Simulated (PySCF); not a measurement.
**C7H9NO: runs on many settings**

Aim: see how C7H9NO (`N#C[C@@H]1CC[C@@]12C[C@@H]2O`) answers to the choice of functional, basis, grid and SCF options.

Programs: PySCF 2.14.0, with density-fitted response routines of our own. Each step states its level of theory. These are calculated values for one molecule in the gas phase, unless marked as measured. Atoms count from 0, in the outputs and in this text.

## 1. The starting structure

18 atoms, charge 0, multiplicity 1; geometry from: GFN2-xTB.

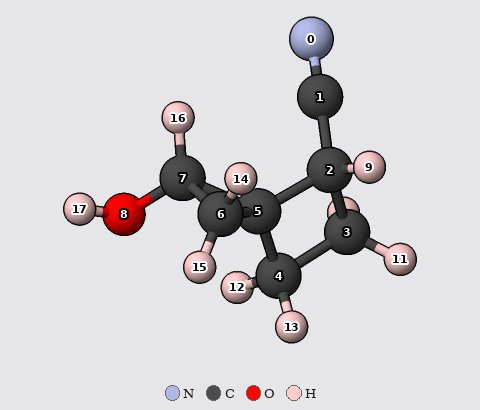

The starting geometry (nitrogen light blue, carbon dark grey, oxygen red, hydrogen pink), atoms numbered.

## 2. Shielding tensors: PBE0/pcSseg-1

Job settings and geometry (Å):

```
{"job": {"kind": "nmr", "xc": "PBE0", "basis": "pcSseg-1"}, "charge": 0, "multiplicity": 1}
N     -1.191715    -0.197267     3.033556
C     -1.192924     0.089642     1.925968
C     -1.178694     0.433980     0.534061
C     -1.813032    -0.607155    -0.421522
C     -0.492583    -0.702654    -1.205241
C      0.154517     0.217775    -0.185717
C      1.235970     1.229192    -0.407342
C      1.489682     0.016528     0.455159
O      2.275678    -1.020807    -0.032731
H     -1.576930     1.445576     0.411863
H     -2.092384    -1.529782     0.082057
H     -2.664970    -0.233642    -0.984376
H     -0.044923    -1.692926    -1.249937
H     -0.538620    -0.283732    -2.209375
H      1.153626     2.192076     0.074209
H      1.698288     1.250757    -1.383463
H      1.565466     0.169059     1.531065
H      3.204788    -0.770302     0.020109
```

Method: GIAO PBE0/pcSseg-1 NMR shielding, non-relativistic, gas phase.

Run with:

```
OMP_NUM_THREADS=1 python probes_run.py task.json out
```

This one command runs all jobs of the session in turn.

What it wrote:

```text
coarse grid: 15336 points
cycle   1  E = -401.3751516539  dE =  1.566e+00  |g| = 7.080e-01  |ddm| = 3.993e+00
cycle   2  E = -401.2084136418  dE =  1.667e-01  |g| = 1.164e+00  |ddm| = 1.691e+00
cycle   3  E = -401.4674911062  dE = -2.591e-01  |g| = 2.382e-01  |ddm| = 1.142e+00
cycle   4  E = -401.4788617215  dE = -1.137e-02  |g| = 7.294e-02  |ddm| = 2.132e-01
cycle   5  E = -401.4798683494  dE = -1.007e-03  |g| = 1.871e-02  |ddm| = 6.679e-02
cycle   6  E = -401.4799420938  dE = -7.374e-05  |g| = 3.837e-03  |ddm| = 1.939e-02
cycle   7  E = -401.4799451545  dE = -3.061e-06  |g| = 1.153e-03  |ddm| = 4.695e-03
final grid: 149008 points
cycle   8  E = -401.5444438380  dE = -4.558e-05  |g| = 1.103e-02  |ddm| = 4.298e-02
cycle   9  E = -401.5444214448  dE =  2.239e-05  |g| = 1.530e-02  |ddm| = 2.368e-02
cycle  10  E = -401.5444705392  dE = -4.909e-05  |g| = 1.411e-03  |ddm| = 1.399e-02
cycle  11  E = -401.5444708975  dE = -3.583e-07  |g| = 5.215e-04  |ddm| = 1.401e-03
cycle  12  E = -401.5444709429  dE = -4.532e-08  |g| = 2.427e-04  |ddm| = 4.999e-04
cycle  13  E = -401.5444709553  dE = -1.249e-08  |g| = 3.496e-05  |ddm| = 1.948e-04
cycle  14  E = -401.5444709556  dE = -2.582e-10  |g| = 9.733e-06  |ddm| = 4.515e-05
converged SCF energy = -401.5444709556

GIAO shielding tensors (ppm)
atom      isotropic    diamagn.    paramagn.     s11        s22        s33       span
  0 N      -36.025     340.786    -376.811   -196.372   -186.745    275.041    471.413
  1 C       61.825     259.765    -197.941    -56.901    -53.081    295.455    352.356
  2 C      159.109     249.941     -90.832    146.030    154.968    176.329     30.300
  3 C      164.052     250.772     -86.719    153.077    157.498    181.581     28.504
  4 C      164.065     244.783     -80.718    146.557    162.400    183.239     36.682
  5 C      160.089     248.772     -88.683    126.353    145.967    207.946     81.593
  6 C      161.995     252.708     -90.712    140.536    154.308    191.142     50.606
  7 C      129.377     245.731    -116.354     93.025    107.806    187.300     94.275
  8 O      292.436     385.695     -93.260    269.686    289.109    318.512     48.827
  9 H       28.842      29.688      -0.846     25.007     27.704     33.816      8.809
 10 H       29.267      29.767      -0.500     26.281     27.040     34.480      8.199
 11 H       29.227      29.185       0.043     25.702     26.175     35.805     10.103
 12 H       28.918      29.588      -0.670     24.942     27.561     34.250      9.308
 13 H       29.570      29.814      -0.243     25.502     27.359     35.850     10.348
 14 H       31.094      31.635      -0.540     26.151     27.947     39.185     13.034
 15 H       31.217      31.510      -0.293     26.454     28.367     38.831     12.376
 16 H       27.891      31.741      -3.850     22.542     27.387     33.745     11.203
 17 H       30.583      29.847       0.736     21.073     26.687     43.989     22.916
```

Wall time 55 s (1 thread of Arm Neoverse N1, shared host); peak memory 0.88 GiB.

The references, computed at this level on geometries of the same kind, shield at (ppm): 1H TMS 31.72, 13C TMS 186.9, 15N NH3 267.7, 17O H2O 336.1. Their shielding less the atom's gives the shift. The references are single molecules in the gas phase, so shifts against H2O, NH3, PH3, H3PO4 or CFCl3 are not on the usual liquid scales and can be off by tens of ppm.

```
atoms                               environment  σ (ppm)  δ (ppm)  δ scaled to CDCl3
   C1                            nitrile carbon     61.8    125.1              120.2
   C7                three-membered-ring carbon    129.4     57.5               54.3
   C2                     sp3 CH α to a nitrile    159.1     27.8               25.2
   C5                three-membered-ring carbon    160.1     26.8               24.3
   C6                three-membered-ring carbon    162.0     24.9               22.4
   C3                         sp3 CH2 in a ring    164.1     22.9               20.4
   C4                         sp3 CH2 in a ring    164.1     22.9               20.4
  H16  hydrogen on a three-membered-ring carbon    27.89     3.83               3.71
   H9      hydrogen on an sp3 CH α to a nitrile    28.84     2.87               2.82
  H12          hydrogen on an sp3 CH2 in a ring    28.92     2.80               2.74
  H11          hydrogen on an sp3 CH2 in a ring    29.23     2.49               2.45
  H10          hydrogen on an sp3 CH2 in a ring    29.27     2.45               2.42
  H13          hydrogen on an sp3 CH2 in a ring    29.57     2.15               2.13
  H17             hydrogen on an alcohol oxygen    30.58     1.13                  –
  H14  hydrogen on a three-membered-ring carbon    31.09     0.62               0.69
  H15  hydrogen on a three-membered-ring carbon    31.22     0.50               0.58
   N0                          nitrile nitrogen    -36.0    303.8                  –
   O8                            alcohol oxygen    292.4     43.6                  –
```

The scaled column applies a straight-line fit of computed shieldings to shifts measured in CDCl3 (root-mean-square error 0.16 ppm for H, 1.9 ppm for C).

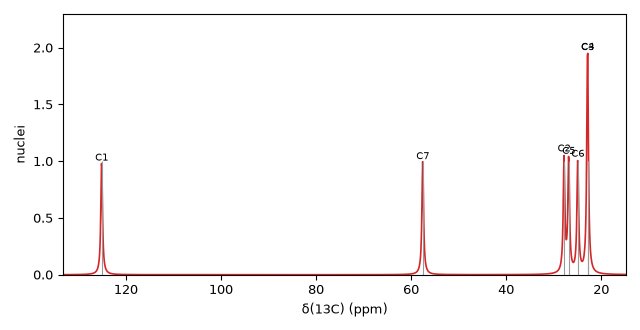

13C lines at the computed shifts, without couplings. Lines are broadened to a width of 0.41 ppm (Lorentzian).

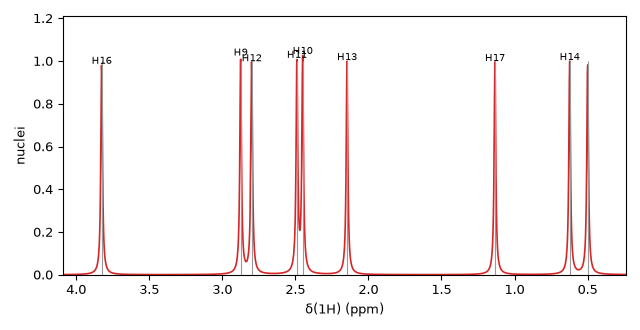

1H lines at the computed shifts, without couplings. Lines are broadened to a width of 0.01 ppm (Lorentzian).

The run also stored atomic charges by several schemes (e):

```
atoms  Mulliken    IAO  Hirshfeld  ESP fit
   N0     -0.25  -0.26      -0.23    -0.47
   C1      0.15   0.14       0.08     0.31
   C2     -0.24  -0.16       0.00    -0.09
   C3     -0.13  -0.25      -0.05    -0.18
   C4     -0.07  -0.27      -0.07    -0.17
   C5     -0.35   0.01       0.01     0.38
   C6     -0.11  -0.33      -0.11    -0.66
   C7      0.13   0.07       0.03     0.22
   O8     -0.42  -0.53      -0.21    -0.66
```

Mulliken charges:

N0 -0.25; C1 0.15; C2 -0.24; C3 -0.13; C4 -0.07; C5 -0.35; C6 -0.11; C7 0.13; O8 -0.42; H9 0.16; H10 0.14; H11 0.13; H12 0.14; H13 0.12; H14 0.13; H15 0.13; H16 0.13; H17 0.24

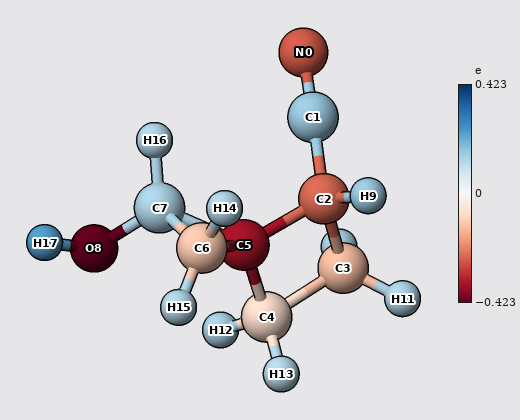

Mulliken charges, as colours on the atoms.

Mayer bond orders: N0–C1 3.05, C1–C2 0.98, C2–C3 1.00, C3–C4 1.07, C4–C5 1.01, C5–C6 0.91, C6–C7 0.96, C7–O8 1.00, C5–C2 0.92, C7–C5 0.90.

Ring of atoms C2, C3, C4, C5: NICS(0) 0.3, NICS(1) 0.5, NICS(1)zz 4.4 ppm (means of both faces). The ring holds saturated atoms, so no π current runs round it: these values come from its σ bonds, any local π bonds and neighbouring rings, and say nothing of aromaticity.

Ring of atoms C5, C6, C7: NICS(0) -40.8, NICS(1) -8.6, NICS(1)zz -18.3 ppm (means of both faces; NICS(1) differs between them: -10.0 and -7.3). The ring holds saturated atoms, so no π current runs round it: these values come from its σ bonds, any local π bonds and neighbouring rings, and say nothing of aromaticity.

The two faces differ (NICS(1)zz -21.5 and -15.1 ppm, in the same order).

In rings of three or four atoms NICS is ruled by the nearby σ bonds, so it says little on aromaticity.

## 3. Excited states and response: PBE0/def2-SVPD

Settings changed since step 2:

```diff
@@ -1,2 +1,2 @@
-{"job": {"kind": "nmr", "xc": "PBE0", "basis": "pcSseg-1"}, "charge": 0, "multiplicity": 1}
+{"job": {"kind": "uv", "xc": "PBE0", "basis": "def2-SVPD", "nstates": 6, "ntriplets": 2}, "charge": 0, "multiplicity": 1}
 N     -1.191715    -0.197267     3.033556
```

With the program's defaults for keys left out, this is: TDDFT PBE0/def2-SVPD, vertical, gas phase, core orbitals frozen in the response.

What it wrote:

```text
coarse grid: 15336 points
cycle   1  E = -401.1614462262  dE =  1.483e+00  |g| = 6.746e-01  |ddm| = 8.384e+00
cycle   2  E = -400.9836023027  dE =  1.778e-01  |g| = 1.157e+00  |ddm| = 2.886e+00
cycle   3  E = -401.2516053462  dE = -2.680e-01  |g| = 2.095e-01  |ddm| = 1.924e+00
cycle   4  E = -401.2603595902  dE = -8.754e-03  |g| = 7.587e-02  |ddm| = 4.415e-01
cycle   5  E = -401.2614933516  dE = -1.134e-03  |g| = 1.967e-02  |ddm| = 1.520e-01
cycle   6  E = -401.2615783250  dE = -8.497e-05  |g| = 3.927e-03  |ddm| = 4.901e-02
cycle   7  E = -401.2615816442  dE = -3.319e-06  |g| = 1.193e-03  |ddm| = 1.468e-02
final grid: 149008 points
cycle   8  E = -401.3245504723  dE = -4.783e-05  |g| = 1.052e-02  |ddm| = 2.355e-01
cycle   9  E = -401.3245280443  dE =  2.243e-05  |g| = 1.478e-02  |ddm| = 5.835e-02
cycle  10  E = -401.3245758211  dE = -4.778e-05  |g| = 1.353e-03  |ddm| = 3.239e-02
cycle  11  E = -401.3245761770  dE = -3.560e-07  |g| = 4.624e-04  |ddm| = 3.176e-03
cycle  12  E = -401.3245762103  dE = -3.323e-08  |g| = 2.448e-04  |ddm| = 1.018e-03
cycle  13  E = -401.3245762232  dE = -1.295e-08  |g| = 4.215e-05  |ddm| = 4.682e-04
cycle  14  E = -401.3245762236  dE = -3.913e-10  |g| = 1.283e-05  |ddm| = 1.559e-04
converged SCF energy = -401.3245762236

Static polarisability (au): isotropic 83.825, principal 73.379 85.806 92.291

Singlet excitations
state   eV       nm        f      main configurations
  1   6.8338    181.4   0.00434   H->L 0.67, H->L+1 0.27
  2   7.2177    171.8   0.00808   H->L+1 0.40, H->L+2 0.28, H->L 0.26
  3   7.2756    170.4   0.00708   H->L+2 0.64, H->L+1 0.30
  4   7.4470    166.5   0.00629   H-1->L 0.84, H-1->L+1 0.11
  5   7.5817    163.5   0.00270   H-1->L+1 0.28, H-2->L+2 0.21, H-2->L+1 0.13
  6   7.6426    162.2   0.00456   H-1->L+1 0.43, H-2->L+2 0.13, H-2->L+1 0.08

Triplet excitations (Tamm-Dancoff, eV): 6.3240 6.6069
```

Wall time 98 s (1 thread of Arm Neoverse N1, shared host); peak memory 1 GiB.

The orbitals next to the gap, with their largest atomic shares:

```
orbital     eV                      atoms
 HOMO−3  -9.11  N0 32 %, C1 22 %, O8 15 %
 HOMO−2  -8.98  N0 28 %, C1 19 %, C2 12 %
 HOMO−1  -8.26  C5 25 %, C7 20 %, O8 11 %
   HOMO  -7.77  O8 30 %, C6 24 %, C7 16 %
   LUMO   0.37  O8 16 %, H17 10 %, C6 8 %
 LUMO+1   0.50   O8 15 %, N0 11 %, C3 9 %
 LUMO+2   0.62  N0 18 %, C1 16 %, C2 11 %
```

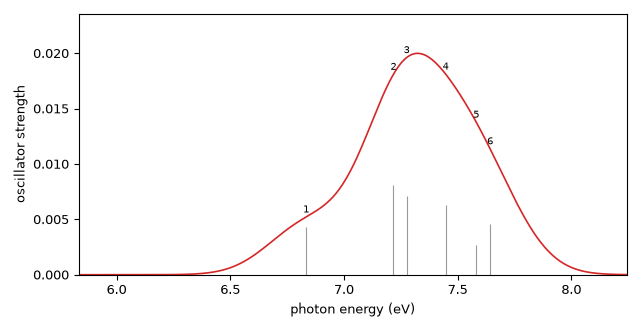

Absorption spectrum from the 6 singlet states computed; above the last one it falls off for lack of states. Lines are broadened to a width of 0.40 eV (Gaussian).

Ground-state properties from the same run:

```
           property  computed
  dipole moment (D)      4.31
polarisability (Å³)     12.42
 HOMO–LUMO gap (eV)      8.15
      −ε(HOMO) (eV)      7.77
```

## 4. Nuclear shieldings: PBE0/cc-pVDZ

Settings changed since step 3:

```diff
@@ -1,2 +1,2 @@
-{"job": {"kind": "uv", "xc": "PBE0", "basis": "def2-SVPD", "nstates": 6, "ntriplets": 2}, "charge": 0, "multiplicity": 1}
+{"job": {"kind": "nmr", "xc": "PBE0", "basis": "cc-pVDZ", "pop": false}, "charge": 0, "multiplicity": 1}
 N     -1.191715    -0.197267     3.033556
```

Level: GIAO PBE0/cc-pVDZ NMR shielding, non-relativistic, gas phase.

What it wrote:

```text
coarse grid: 15336 points
cycle   1  E = -401.4936553839  dE =  1.621e+00  |g| = 7.065e-01  |ddm| = 8.085e+00
cycle   2  E = -401.3232063797  dE =  1.704e-01  |g| = 1.156e+00  |ddm| = 2.613e+00
cycle   3  E = -401.5882873230  dE = -2.651e-01  |g| = 2.407e-01  |ddm| = 1.649e+00
cycle   4  E = -401.6004529664  dE = -1.217e-02  |g| = 6.730e-02  |ddm| = 3.712e-01
cycle   5  E = -401.6013316097  dE = -8.786e-04  |g| = 1.784e-02  |ddm| = 1.023e-01
cycle   6  E = -401.6014041868  dE = -7.258e-05  |g| = 3.604e-03  |ddm| = 3.377e-02
cycle   7  E = -401.6014070715  dE = -2.885e-06  |g| = 1.005e-03  |ddm| = 7.070e-03
final grid: 149008 points
cycle   8  E = -401.6159728355  dE = -4.149e-05  |g| = 1.024e-02  |ddm| = 7.924e-02
cycle   9  E = -401.6159541068  dE =  1.873e-05  |g| = 1.382e-02  |ddm| = 3.841e-02
cycle  10  E = -401.6159980029  dE = -4.390e-05  |g| = 1.956e-03  |ddm| = 2.146e-02
cycle  11  E = -401.6159987464  dE = -7.435e-07  |g| = 6.505e-04  |ddm| = 3.062e-03
cycle  12  E = -401.6159988344  dE = -8.806e-08  |g| = 1.575e-04  |ddm| = 9.428e-04
cycle  13  E = -401.6159988397  dE = -5.211e-09  |g| = 3.412e-05  |ddm| = 2.586e-04
cycle  14  E = -401.6159988399  dE = -2.666e-10  |g| = 8.570e-06  |ddm| = 7.276e-05
converged SCF energy = -401.6159988399

GIAO shielding tensors (ppm)
atom      isotropic    diamagn.    paramagn.     s11        s22        s33       span
  0 N       -1.359     343.464    -344.823   -146.738   -138.109    280.770    427.508
  1 C       84.391     263.393    -179.002    -22.086    -18.936    294.195    316.281
  2 C      169.891     250.186     -80.295    155.780    166.571    187.322     31.542
  3 C      176.507     249.691     -73.185    166.048    169.219    194.253     28.206
  4 C      176.355     248.439     -72.084    158.670    174.298    196.096     37.426
  5 C      169.327     246.064     -76.737    137.948    155.499    214.533     76.585
  6 C      174.889     254.561     -79.672    154.646    169.446    200.574     45.928
  7 C      143.606     250.940    -107.333    108.584    124.955    197.280     88.696
  8 O      303.362     380.367     -77.006    283.602    299.869    326.615     43.014
  9 H       28.956      30.324      -1.368     25.345     27.889     33.633      8.288
 10 H       29.386      30.444      -1.058     26.436     27.289     34.434      7.998
 11 H       29.400      28.973       0.428     25.997     26.443     35.761      9.763
 12 H       29.076      31.197      -2.121     25.168     27.863     34.197      9.029
 13 H       29.745      30.669      -0.924     25.848     27.683     35.704      9.857
 14 H       31.253      32.193      -0.940     26.346     28.308     39.106     12.761
 15 H       31.420      31.906      -0.486     26.777     28.762     38.720     11.942
 16 H       27.987      33.621      -5.634     22.606     27.599     33.757     11.152
 17 H       31.305      29.924       1.381     22.006     27.687     44.222     22.216
```

Run time: 44 s. Hardware: 1 thread of Arm Neoverse N1, shared host; peak memory 0.76 GiB.

This run: δ C1 114.7, C7 55.5, C5 29.8, C2 29.2, H16 3.76, H9 2.79 ppm.

## 5. Excited states and response: mPW1PW91/6-31G*

Settings changed since step 4:

```diff
@@ -1,2 +1,2 @@
-{"job": {"kind": "nmr", "xc": "PBE0", "basis": "cc-pVDZ", "pop": false}, "charge": 0, "multiplicity": 1}
+{"job": {"kind": "uv", "xc": "mPW1PW91", "basis": "6-31G*", "nstates": 12, "ntriplets": 0, "tda": false, "scf": {"damp": 2.0, "max_cycle": 63}}, "charge": 0, "multiplicity": 1}
 N     -1.191715    -0.197267     3.033556
```

Method: TDDFT mPW1PW91/6-31G*, vertical, gas phase, core orbitals frozen in the response.

What it wrote:

```text
damping 2.00 in the first 6 cycles
final grid: 149008 points
cycle   1  E = -401.8349709188  dE =  1.586e+00  |g| = 7.240e-01  |ddm| = 4.199e+00
cycle   2  E = -400.5518018008  dE =  1.283e+00  |g| = 2.510e+00  |ddm| = 1.475e+00
cycle   3  E = -389.0533103726  dE =  1.150e+01  |g| = 6.475e+00  |ddm| = 5.602e+00
cycle   4  E = -311.8340517455  dE =  7.722e+01  |g| = 1.238e+01  |ddm| = 1.413e+01
cycle   5  E = -168.3029795344  dE =  1.435e+02  |g| = 1.061e+01  |ddm| = 4.874e+01
cycle   6  E = -185.2652706408  dE = -1.696e+01  |g| = 1.651e+01  |ddm| = 7.778e+01
cycle   7  E = -25.6085529095  dE =  1.597e+02  |g| = 1.866e+01  |ddm| = 8.314e+01
cycle   8  E = -292.8432822133  dE = -2.672e+02  |g| = 1.377e+01  |ddm| = 7.497e+01
cycle   9  E = -298.3029348625  dE = -5.460e+00  |g| = 1.285e+01  |ddm| = 6.419e+01
cycle  10  E = -391.7770375883  dE = -9.347e+01  |g| = 5.192e+00  |ddm| = 4.789e+01
cycle  11  E = -372.9063020671  dE =  1.887e+01  |g| = 8.792e+00  |ddm| = 2.666e+01
cycle  12  E = -394.3477010606  dE = -2.144e+01  |g| = 3.698e+00  |ddm| = 1.947e+01
cycle  13  E = -396.6687277886  dE = -2.321e+00  |g| = 3.826e+00  |ddm| = 1.148e+01
cycle  14  E = -401.8426143612  dE = -5.174e+00  |g| = 6.235e-01  |ddm| = 4.116e+00
cycle  15  E = -401.8802192311  dE = -3.760e-02  |g| = 5.500e-01  |ddm| = 1.148e+00
cycle  16  E = -401.9413102424  dE = -6.109e-02  |g| = 1.890e-01  |ddm| = 5.591e-01
cycle  17  E = -401.9470720466  dE = -5.762e-03  |g| = 8.945e-02  |ddm| = 2.057e-01
cycle  18  E = -401.9489661180  dE = -1.894e-03  |g| = 2.202e-02  |ddm| = 9.198e-02
cycle  19  E = -401.9490869610  dE = -1.208e-04  |g| = 6.455e-03  |ddm| = 3.138e-02
cycle  20  E = -401.9490951344  dE = -8.173e-06  |g| = 2.063e-03  |ddm| = 6.907e-03
cycle  21  E = -401.9490959908  dE = -8.564e-07  |g| = 5.933e-04  |ddm| = 2.284e-03
cycle  22  E = -401.9490960689  dE = -7.816e-08  |g| = 1.212e-04  |ddm| = 6.902e-04
cycle  23  E = -401.9490960722  dE = -3.241e-09  |g| = 5.020e-05  |ddm| = 1.693e-04
cycle  24  E = -401.9490960728  dE = -6.008e-10  |g| = 1.291e-05  |ddm| = 5.773e-05
converged SCF energy = -401.9490960728

Static polarisability (au): isotropic 71.794, principal 61.765 72.768 80.849

Singlet excitations
state   eV       nm        f      main configurations
  1   7.4298    166.9   0.00658   H->L 0.81, H->L+1 0.12
  2   7.5870    163.4   0.00240   H->L+1 0.62, H->L 0.16, H-3->L+1 0.10
  3   7.7197    160.6   0.00275   H-2->L 0.58, H->L+1 0.14
  4   7.8765    157.4   0.00033   H-1->L 0.91
  5   7.9412    156.1   0.00318   H->L+2 0.81
  6   8.0848    153.4   0.00863   H-3->L 0.36, H-2->L+1 0.36
  7   8.1333    152.4   0.01291   H-1->L+1 0.87
  8   8.1516    152.1   0.00470   H-3->L+1 0.54, H-2->L 0.12, H-4->L+1 0.11
  9   8.7306    142.0   0.05067   H-1->L+2 0.82
 10   8.8570    140.0   0.01723   H->L+3 0.72
 11   9.0562    136.9   0.00913   H->L+4 0.55, H->L+5 0.20, H->L+3 0.12
 12   9.1471    135.5   0.00491   H-5->L 0.69, H-4->L 0.14, H-2->L 0.09
```

Run time: 74 s. Hardware: 1 thread of Arm Neoverse N1, shared host; peak memory 0.77 GiB.

Despite a damping factor outside the range 0 to 1, the SCF converged in 24 cycles.

Key values: HOMO -7.41 eV, LUMO 1.15 eV; lowest singlet 7.43 eV.

(Continued in part 2 of 2.)
